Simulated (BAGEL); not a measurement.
**P2H4 (diphosphine) at B3LYP/aug-cc-pVDZ (density fitting with qzvpp-jkfit)**

Aim: the energy change on altering one bond length of P2H4 (diphosphine) at B3LYP/aug-cc-pVDZ (density fitting with qzvpp-jkfit), from 2 runs. 

The results are computed with BAGEL 1.2.2.

12 further runs of the same task are left out: 12 set aside as unsound or not needed.

## 1. The molecule

P2H4: 6 atoms, total charge 0, spin state singlet. SMILES: `PP`. The coordinates come from a PBE0-D4/def2-TZVP relaxation. This is one conformer, not always the lowest.

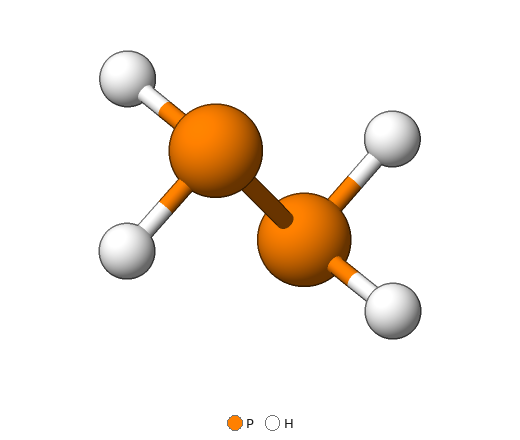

Viewed from a chosen angle; phosphorus orange, hydrogen white.

## 2. The energy at B3LYP/aug-cc-pVDZ (density fitting with qzvpp-jkfit)

File input.json:

```json
{ "bagel": [

{
  "title": "molecule",
  "basis": "aug-cc-pvdz.json",
  "df_basis": "qzvpp-jkfit",
  "angstrom": true,
  "geometry": [
    { "atom": "P", "xyz": [       0.365100,      -1.048800,      -0.082300 ] },
    { "atom": "P", "xyz": [      -0.365200,       1.049100,       0.078100 ] },
    { "atom": "H", "xyz": [      -0.497000,      -1.521600,       0.945000 ] },
    { "atom": "H", "xyz": [      -0.572100,      -1.392900,      -1.094900 ] },
    { "atom": "H", "xyz": [       0.502800,       1.524600,      -0.942900 ] },
    { "atom": "H", "xyz": [       0.566400,       1.389600,       1.097000 ] }
  ]
},

{
  "title": "ks",
  "xc_func": "b3lyp"
},

{
  "title": "print",
  "file": "orbitals.molden",
  "orbitals": true
}

]}
```

The basis set aug-cc-pVDZ is read from a file made from the Basis Set Exchange's data (not shown).

Command:

```sh
$ BAGEL_NUM_THREADS=1 BAGEL input.json > input.out
```

What it wrote:

```text
* using 1 threads per process

  ===============================================================
  ===============================================================

  *** Geometry ***

  { "atom" : "P", "xyz" : [      0.689939,     -1.981945,     -0.155524 ] },
  { "atom" : "P", "xyz" : [     -0.690128,      1.982512,      0.147588 ] },
  { "atom" : "H", "xyz" : [     -0.939194,     -2.875407,      1.785791 ] },
  { "atom" : "H", "xyz" : [     -1.081112,     -2.632200,     -2.069061 ] },
  { "atom" : "H", "xyz" : [      0.950154,      2.881076,     -1.781823 ] },
  { "atom" : "H", "xyz" : [      1.070341,      2.625963,      2.073030 ] },

  Number of auxiliary basis functions:      328

  Since a DF basis is specified, we compute 2- and 3-index integrals:
    o Being stored without compression. Storage requirement is 0.021 GB

  Number of basis functions:       90
  Number of electrons      :       34

    * METHOD: MOLECULE                             0.08

  *** Kohn-Sham DFT ***

    * Removing 8741 points whose weight is below 1.00e-10
    * Grid points: 80695

  === Nuclear Repulsion ===
    88.6190539331

       - DIIS with orbital gradients will be used.

  === KS iteration (b3lyp / aug-cc-pvdz.json) ===
      0       -672.84284839          0.06138554           0.22
      1       -676.64094866          0.10948331           0.21
      2       -680.26832374          0.07394007           0.21
      3       -684.89810452          0.02768041           0.27
      4       -685.12647686          0.00477019           0.21
      5       -685.13796388          0.00158577           0.23
      6       -685.13891129          0.00022672           0.22
      7       -685.13893466          0.00004892           0.21
      8       -685.13893523          0.00002706           0.22
      9       -685.13893559          0.00000256           0.23
     10       -685.13893559          0.00000044           0.22
     11       -685.13893559          0.00000036           0.22
     12       -685.13893559          0.00000003           0.23
     13       -685.13893559          0.00000001           0.22
     14       -685.13893559          0.00000000           0.24
    * SCF iteration converged.

    * Permanent dipole moment:
           (   -0.000070,     0.000051,    -0.001210) a.u.

    * METHOD: KS                                   3.72

    * METHOD: PRINT                                0.01

  ===============================================================
```

Wall time 4.2 s (1 thread of Intel Xeon 6975P-C (Granite Rapids), shared host); peak memory 0.34 GiB.

## 3. The distorted shape, same level

File input.json:

```json
{ "bagel" : [

{
  "title" : "molecule",
  "basis" : "aug-cc-pvdz.json",
  "df_basis" : "qzvpp-jkfit",
  "angstrom" : true,
  "geometry" : [
    { "atom" : "P", "xyz" : [    0.505674,   -0.997187,    0.069583 ] },
    { "atom" : "P", "xyz" : [   -0.224626,    1.100713,    0.229983 ] },
    { "atom" : "H", "xyz" : [   -0.356426,   -1.469987,    1.096883 ] },
    { "atom" : "H", "xyz" : [   -0.572100,   -1.392900,   -1.094900 ] },
    { "atom" : "H", "xyz" : [    0.643374,    1.576213,   -0.791017 ] },
    { "atom" : "H", "xyz" : [    0.706974,    1.441213,    1.248883 ] }
  ]
},
{
  "title" : "ks",
  "xc_func" : "b3lyp"
},
{
  "title" : "print",
  "file" : "orbitals.molden",
  "orbitals" : true
}

]}
```

The basis set aug-cc-pVDZ is read from a file made from the Basis Set Exchange's data (not shown).

Command:

```sh
$ BAGEL_NUM_THREADS=1 BAGEL input.json > input.out
```

What it wrote:

```text
* using 1 threads per process

  ===============================================================
  ===============================================================

  *** Geometry ***

  { "atom" : "P", "xyz" : [      0.955585,     -1.884410,      0.131493 ] },
  { "atom" : "P", "xyz" : [     -0.424482,      2.080046,      0.434605 ] },
  { "atom" : "H", "xyz" : [     -0.673548,     -2.777873,      2.072808 ] },
  { "atom" : "H", "xyz" : [     -1.081112,     -2.632200,     -2.069061 ] },
  { "atom" : "H", "xyz" : [      1.215801,      2.978611,     -1.494805 ] },
  { "atom" : "H", "xyz" : [      1.335987,      2.723498,      2.360047 ] },

  Number of auxiliary basis functions:      328

  Since a DF basis is specified, we compute 2- and 3-index integrals:
    o Being stored without compression. Storage requirement is 0.021 GB

  Number of basis functions:       90
  Number of electrons      :       34

    * METHOD: MOLECULE                             0.08

  *** Kohn-Sham DFT ***

    * Removing 8557 points whose weight is below 1.00e-10
    * Grid points: 80879

  === Nuclear Repulsion ===
    87.7288254208

       - DIIS with orbital gradients will be used.

  === KS iteration (b3lyp / aug-cc-pvdz.json) ===
      0       -672.88002648          0.06119976           0.22
      1       -676.32729463          0.11161693           0.22
      2       -679.15464610          0.08261611           0.22
      3       -684.63772913          0.03478158           0.27
      4       -685.05071837          0.01240537           0.22
      5       -685.10467759          0.00702817           0.22
      6       -685.12791939          0.00095258           0.22
      7       -685.12835849          0.00015978           0.23
      8       -685.12836760          0.00008241           0.23
      9       -685.12836966          0.00001424           0.23
     10       -685.12836975          0.00000229           0.22
     11       -685.12836975          0.00000060           0.23
     12       -685.12836975          0.00000023           0.22
     13       -685.12836975          0.00000007           0.21
     14       -685.12836975          0.00000002           0.21
     15       -685.12836975          0.00000001           0.22
     16       -685.12836975          0.00000000           0.21
    * SCF iteration converged.

    * Permanent dipole moment:
           (   -0.054128,    -0.038391,    -0.074808) a.u.

    * METHOD: KS                                   4.15

    * METHOD: PRINT                                0.01

  ===============================================================
```

It took 4.8 s on 1 thread of Intel Xeon 6975P-C (Granite Rapids), shared host; peak memory 0.34 GiB.

## 4. Outcome

At B3LYP/aug-cc-pVDZ (density fitting with qzvpp-jkfit):

| quantity | value |
| --- | --- |
| first shape: total energy | -685.13894 Eh |
| first shape: dipole moment | 0.00 D |
| first shape: HOMO energy | -6.71 eV |
| first shape: LUMO energy | -0.65 eV |
| first shape: HOMO–LUMO gap | 6.06 eV |
| distorted shape: total energy | -685.12837 Eh |
| distorted shape: dipole moment | 0.25 D |
| distorted shape: HOMO energy | -6.75 eV |
| distorted shape: LUMO energy | -0.85 eV |
| distorted shape: HOMO–LUMO gap | 5.89 eV |
| energy change with the P1–H4 bond stretched from 1.422 to 1.635 Å | 0.288 eV |

What this shows: With the P1–H4 bond stretched from 1.422 to 1.635 Å the energy rises by 0.29 eV (27.7 kJ/mol). The first shape isn't relaxed at this level, so the change isn't measured from a minimum.
